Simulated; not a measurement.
# States layer by layer in F-CC-F chair bilayer

The density of states of F-CC-F chair bilayer, projected onto the atoms of each layer (PBE-D3(BJ), 36 × 36 k-points in the plane). Symbols along the top name the layers, the dashed line is the valence edge. The brightest or darkest 1 % of values share one colour.

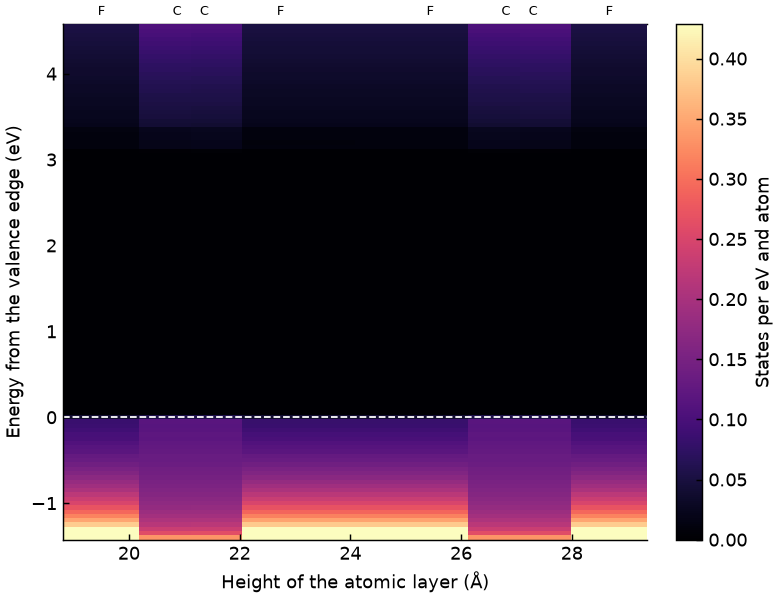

On this mesh of k-points the gap is 3.09 eV, and no layer has states in it. In the top 1 eV of the valence band several layers, among them the F one at 19.5 Å, have the most states per atom (0.14 per eV), in the lowest 1 eV of the conduction band the C layers at 20.9, 21.4, 26.8 and 27.3 Å (0.04). The sheet is a model: the run doesn't tell whether it can be made.

Unless a measurement is named, the values are calculated.

Cost of the run (SCF, bands and DOS, PBE-D3(BJ), CF, 8 atoms, k-mesh 36×36×1, cutoff 420 eV): 30 s of wall time on 4 threads of Intel Xeon Platinum 8488C (Sapphire Rapids), shared host.
